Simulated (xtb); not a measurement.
## CH$_{4}$Ge: geometry relaxation (part 1 of 3)

System: CH$_{4}$Ge.
Method: GFN2-xTB (xtb 6.7.1 later snapshot).

The geometry comes from this level: GFN2-xTB.

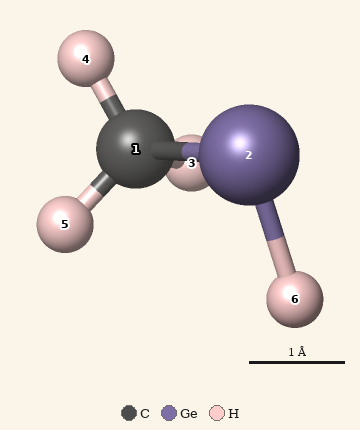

Fig. 1: The input geometry (ball-and-stick view, seen at a tilt; atoms are numbered from 1 in the order of the input). Sticks mark near contacts. Bond lengths as drawn: C–Ge 2.02 Å, C–H 1.09 Å and Ge–H 1.63 Å.

### Input file (struc.xyz)
```
6

C     -0.08635000    -0.39203000    -0.39118000
Ge     0.85779000     0.24767000     1.27848000
H     -1.16295000    -0.42303000    -0.22936000
H      0.23936000    -1.38849000    -0.69280000
H      0.09947000     0.29006000    -1.22004000
H      0.05268000     1.66582000     1.25490000
```

### File xtb.inp
```
$chrg 0
$spin 0
$end
```

Run as:
```bash
xtb --ohess vtight --gfn2 -I xtb.inp -- struc.xyz | tee xtb.out
```

### What the program printed
```
* xtb version 6.7.1
   ID    Z sym.   atoms
    1    6 C      1
    2   32 Ge     2
    3    1 H      3-6

           -------------------------------------------------
          |                Calculation Setup                |
           -------------------------------------------------

          program call               : xtb --ohess vtight --gfn2 -I xtb.inp -- struc.xyz
          coordinate file            : struc.xyz
          omp threads                :                     1

           -------------------------------------------------
          |                 G F N 2 - x T B                 |
           -------------------------------------------------

      * Hamiltonian:
        H0-scaling (s, p, d)           1.850000    2.230000    2.230000
        zeta-weighting                 0.500000
      * Dispersion:
        s8                             2.700000
        a1                             0.520000
        a2                             5.000000
        s9                             5.000000
      * Repulsion:
        kExp                           1.500000    1.000000
        rExp                           1.000000
      * Coulomb:
        alpha                          2.000000
        third order                    shell-resolved
        anisotropic                    true
        a3                             3.000000
        a5                             4.000000
        cn-shift                       1.200000
        cn-exp                         4.000000
        max-rad                        5.000000

          ...................................................
          :                      SETUP                      :
          :.................................................:
          :  # basis functions                  18          :
          :  # atomic orbitals                  17          :
          :  # shells                            9          :
          :  # electrons                        12          :
          :  max. iterations                   250          :
          :  Hamiltonian                  GFN2-xTB          :
          :  restarted?                      false          :
          :  GBSA solvation                  false          :
          :  PC potential                    false          :
          :  electronic temp.          300.0000000     K    :
          :  accuracy                    1.0000000          :
          :  -> integral cutoff          0.2500000E+02      :
          :  -> integral neglect         0.1000000E-07      :
          :  -> SCF convergence          0.1000000E-05 Eh   :
          :  -> wf. convergence          0.1000000E-03 e    :
          :  Broyden damping             0.4000000          :
          :  net charge                          0          :
          :  unpaired electrons                  0          :
          ...................................................

 iter      E             dE          RMSdq      gap      omega  full diag
   1     -6.0762456 -0.607625E+01  0.154E+01    2.06       0.0  T
   2     -6.1086778 -0.324322E-01  0.788E+00    3.25       1.0  T
   3     -6.1332413 -0.245635E-01  0.615E+00    2.60       1.0  T
   4     -6.1400226 -0.678127E-02  0.363E-01    2.85       1.0  T
   5     -6.1400382 -0.156235E-04  0.147E-01    2.86       1.0  T
   6     -6.1400396 -0.142950E-05  0.437E-02    2.86       1.0  T
   7     -6.1400402 -0.592716E-06  0.194E-02    2.86       2.1  T
   8     -6.1400404 -0.145139E-06  0.177E-03    2.86      23.1  T
   9     -6.1400404 -0.648212E-09  0.914E-04    2.86      44.7  T
  10     -6.1400404 -0.175908E-09  0.733E-05    2.86     557.0  T

   *** convergence criteria satisfied after 10 iterations ***

         #    Occupation            Energy/Eh            Energy/eV
      -------------------------------------------------------------
         1        2.0000           -0.6125998             -16.6697
         2        2.0000           -0.5573909             -15.1674
         3        2.0000           -0.4602508             -12.5241
         4        2.0000           -0.4581157             -12.4660
         5        2.0000           -0.3947095             -10.7406
         6        2.0000           -0.3665040              -9.9731 (HOMO)
         7                         -0.2614087              -7.1133 (LUMO)
         8                         -0.1489023              -4.0518
         9                         -0.0893858              -2.4323
        10                         -0.0179777              -0.4892
        11                          0.0556764               1.5150
       ...                                ...                  ...
        17                          0.7759438              21.1145
      -------------------------------------------------------------
                  HL-Gap            0.1050952 Eh            2.8598 eV
             Fermi-level           -0.3139564 Eh           -8.5432 eV

 SCC (total)                   0 d,  0 h,  0 min,  0.002 sec
 SCC setup                      ...        0 min,  0.000 sec (  2.803%)
 Dispersion                     ...        0 min,  0.000 sec (  1.266%)
 classical contributions        ...        0 min,  0.000 sec (  0.278%)
 integral evaluation            ...        0 min,  0.000 sec ( 12.311%)
 iterations                     ...        0 min,  0.001 sec ( 59.391%)
 molecular gradient             ...        0 min,  0.000 sec ( 17.906%)
 printout                       ...        0 min,  0.000 sec (  5.449%)

         :::::::::::::::::::::::::::::::::::::::::::::::::::::
         ::                     SUMMARY                     ::
         :::::::::::::::::::::::::::::::::::::::::::::::::::::
         :: total energy              -6.082537073856 Eh    ::
         :: gradient norm              0.000669587119 Eh/a0 ::
         :: HOMO-LUMO gap              2.859787145864 eV    ::
         ::.................................................::
         :: SCC energy                -6.140040267950 Eh    ::
         :: -> isotropic ES           -0.005592140442 Eh    ::
         :: -> anisotropic ES          0.002696515647 Eh    ::
         :: -> anisotropic XC          0.002196989828 Eh    ::
         :: -> dispersion             -0.002283055946 Eh    ::
         :: repulsion energy           0.057503194094 Eh    ::
         :: add. restraining           0.000000000000 Eh    ::
         :: total charge              -0.000000000000 e     ::
         :::::::::::::::::::::::::::::::::::::::::::::::::::::

      -----------------------------------------------------------
     |                   =====================                   |
     |                        A N C O P T                        |
     |                   =====================                   |
     |               Approximate Normal Coordinate               |
     |                Rational Function Optimizer                |
      -----------------------------------------------------------

          ...................................................
          :                      SETUP                      :
          :.................................................:
          :   optimization level         verytight          :
          :   max. optcycles                   200          :
          :   ANC micro-cycles                  20          :
          :   degrees of freedom                12          :
          :.................................................:
          :   RF solver                   davidson          :
          :   write xtbopt.log                true          :
          :   linear?                        false          :
          :   energy convergence         0.1000000E-06 Eh   :
          :   grad. convergence          0.2000000E-03 Eh/α :
          :   maximum RF displ.          1.0000000          :
          :   Hlow (freq-cutoff)         0.1000000E-01      :
          :   Hmax (freq-cutoff)         5.0000000          :
          :   S6 in model hess.         20.0000000          :
          ...................................................

generating ANC from exact Hessian ...
Using Lindh-Hessian (1995)
 Shifting diagonal of input Hessian by    8.6813724986174456E-003
 Lowest  eigenvalues of input Hessian
    0.000000    0.000000    0.000000    0.000000    0.000000    0.000000
    0.010000    0.012253    0.030087    0.031640    0.090861    0.122691
    0.123799    0.247778    0.281105    0.760066    1.057610    1.062835
 Highest eigenvalues
    0.123799    0.247778    0.281105    0.760066    1.057610    1.062835

........................................................................
.............................. CYCLE    1 ..............................
........................................................................

 iter      E             dE          RMSdq      gap      omega  full diag
   1     -6.1400404 -0.614004E+01  0.554E-06    2.86       0.0  T
   2     -6.1400404  0.888178E-15  0.268E-06    2.86   15233.0  T
   3     -6.1400404 -0.888178E-15  0.128E-06    2.86   31900.8  T
     SCC iter.                  ...        0 min,  0.000 sec
     gradient                   ...        0 min,  0.000 sec
 * total energy  :    -6.0825371 Eh     change       -0.1055156E-11 Eh
   gradient norm :     0.0006696 Eh/α   predicted     0.0000000E+00 (-100.00%)
   displ. norm   :     0.0085657 α      lambda       -0.2009099E-05
   maximum displ.:     0.0040306 α      in ANC's #2, #3, #5, ...

........................................................................
.............................. CYCLE    2 ..............................
........................................................................

 iter      E             dE          RMSdq      gap      omega  full diag
   1     -6.1398758 -0.613988E+01  0.678E-02    2.86       0.0  T
   2     -6.1398759 -0.566454E-07  0.425E-02    2.86       1.0  T
   3     -6.1398758  0.104003E-06  0.125E-02    2.86       3.3  T
   4     -6.1398759 -0.118370E-06  0.145E-03    2.86      28.2  T
   5     -6.1398759 -0.833236E-10  0.113E-03    2.86      36.2  T
   6     -6.1398759 -0.267747E-09  0.120E-04    2.86     339.2  T
   7     -6.1398759 -0.395239E-11  0.191E-05    2.86    2132.8  T
     SCC iter.                  ...        0 min,  0.000 sec
     gradient                   ...        0 min,  0.000 sec
 * total energy  :    -6.0825374 Eh     change       -0.3667624E-06 Eh
   gradient norm :     0.0003405 Eh/α   predicted    -0.1004103E-05 ( 173.77%)
   displ. norm   :     0.0092593 α      lambda       -0.1199925E-05
   maximum displ.:     0.0080836 α      in ANC's #2, #3, #1, ...

........................................................................
.............................. CYCLE    3 ..............................
........................................................................

 iter      E             dE          RMSdq      gap      omega  full diag
   1     -6.1398681 -0.613987E+01  0.433E-02    2.86       0.0  T
   2     -6.1398681 -0.859176E-08  0.270E-02    2.86       1.5  T
   3     -6.1398681  0.326078E-07  0.613E-03    2.86       6.7  T
   4     -6.1398681 -0.369122E-07  0.793E-04    2.86      51.5  T
   5     -6.1398681 -0.152501E-09  0.404E-04    2.86     101.2  T
     SCC iter.                  ...        0 min,  0.000 sec
     gradient                   ...        0 min,  0.000 sec
 * total energy  :    -6.0825376 Eh     change       -0.1405841E-06 Eh
   gradient norm :     0.0003903 Eh/α   predicted    -0.5993497E-06 ( 326.33%)
   displ. norm   :     0.0055595 α      lambda       -0.9466337E-06
   maximum displ.:     0.0043204 α      in ANC's #2, #5, #1, ...

........................................................................
.............................. CYCLE    4 ..............................
........................................................................

 iter      E             dE          RMSdq      gap      omega  full diag
   1     -6.1399285 -0.613993E+01  0.239E-02    2.86       0.0  T
   2     -6.1399285 -0.207156E-07  0.174E-02    2.86       2.4  T
   3     -6.1399285  0.189050E-07  0.807E-03    2.86       5.1  T
   4     -6.1399285 -0.405928E-07  0.837E-04    2.86      48.8  T
   5     -6.1399285 -0.118763E-09  0.369E-04    2.86     110.7  T
     SCC iter.                  ...        0 min,  0.000 sec
     gradient                   ...        0 min,  0.000 sec
 * total energy  :    -6.0825380 Eh     change       -0.4213160E-06 Eh
   gradient norm :     0.0001877 Eh/α   predicted    -0.4725925E-06 (  12.17%)
   displ. norm   :     0.0022597 α      lambda       -0.2164022E-06
   maximum displ.:     0.0017143 α      in ANC's #5, #1, #3, ...

........................................................................
.............................. CYCLE    5 ..............................
........................................................................

 iter      E             dE          RMSdq      gap      omega  full diag
   1     -6.1399123 -0.613991E+01  0.148E-02    2.86       0.0  T
   2     -6.1399123 -0.440818E-08  0.104E-02    2.86       3.9  T
   3     -6.1399123  0.180290E-07  0.498E-03    2.86       8.2  T
   4     -6.1399123 -0.219899E-07  0.671E-04    2.86      60.9  T
   5     -6.1399123 -0.698170E-10  0.347E-04    2.86     117.7  T
     SCC iter.                  ...        0 min,  0.000 sec
     gradient                   ...        0 min,  0.000 sec
 * total energy  :    -6.0825381 Eh     change       -0.1440473E-06 Eh
   gradient norm :     0.0000335 Eh/α   predicted    -0.1084838E-06 ( -24.69%)
   displ. norm   :     0.0011629 α      lambda       -0.1536233E-07
   maximum displ.:     0.0009933 α      in ANC's #1, #2, #3, ...

........................................................................
.............................. CYCLE    6 ..............................
........................................................................

 iter      E             dE          RMSdq      gap      omega  full diag
   1     -6.1399082 -0.613991E+01  0.116E-02    2.86       0.0  T
   2     -6.1399082 -0.713030E-10  0.710E-03    2.86       5.7  T
   3     -6.1399082  0.975460E-10  0.445E-04    2.86      91.7  T
   4     -6.1399082 -0.131053E-09  0.932E-05    2.86     437.9  T
     SCC iter.                  ...        0 min,  0.000 sec
     gradient                   ...        0 min,  0.000 sec
 * total energy  :    -6.0825382 Eh     change       -0.1235969E-07 Eh
   gradient norm :     0.0000159 Eh/α   predicted    -0.6991836E-08 ( -43.43%)
   displ. norm   :     0.0007651 α      lambda       -0.4527741E-08
   maximum displ.:     0.0007569 α      in ANC's #1, #4, #5, ...

   *** GEOMETRY OPTIMIZATION CONVERGED AFTER 6 ITERATIONS ***

------------------------------------------------------------------------
 total energy gain   :        -0.0000011 Eh       -0.0007 kcal/mol
 total RMSD          :         0.0040339 a0        0.0021 Å
 total power (kW/mol):        -0.0004748 (step)   -0.4106 (real)
------------------------------------------------------------------------

 ANCopt (total)                0 d,  0 h,  0 min,  0.007 sec
 optimizer setup                ...        0 min,  0.000 sec (  0.933%)
 model hessian                  ...        0 min,  0.000 sec (  1.594%)
 ANC generation                 ...        0 min,  0.000 sec (  0.945%)
 coordinate transformation      ...        0 min,  0.000 sec (  0.500%)
 single point calculation       ...        0 min,  0.006 sec ( 86.133%)
 optimization log               ...        0 min,  0.000 sec (  3.782%)
 hessian update                 ...        0 min,  0.000 sec (  0.255%)
 rational function              ...        0 min,  0.000 sec (  3.591%)

================
 final structure:
================
6
 xtb: 6.7.1
C           -0.08671453681629       -0.39193162847107       -0.39149503097817
Ge           0.85997392241272        0.24815468514707        1.27638828735605
H           -1.16395513921283       -0.42182946350813       -0.22924398822046
H            0.23879105835357       -1.38886716526665       -0.69133059143411
H            0.10140671976827        0.28961437607835       -1.22078199143211
H            0.05049797549455        1.66485919602044        1.25646331470880

 Bond Distances (Angstroems)
 ---------------------------
C1-Ge2=2.0218        C1-H3=1.0898         C1-H4=1.0908         C1-H5=1.0898         Ge2-C1=2.0218        Ge2-H6=1.6318
H3-C1=1.0898         H4-C1=1.0908         H5-C1=1.0898         H6-Ge2=1.6318
 C  H  Rav=1.0901 sigma=0.0005  Rmin=1.0898  Rmax=1.0908     3
 Ge H  Rav=1.6318 sigma=0.0000  Rmin=1.6318  Rmax=1.6318     1
 Ge C  Rav=2.0218 sigma=0.0000  Rmin=2.0218  Rmax=2.0218     1

 selected bond angles (degree)
```

Timing: the xtb run behind this (6 atoms in its input) took 0.07 s (wall time) on one thread of Arm Neoverse V1. The host was shared with other jobs.
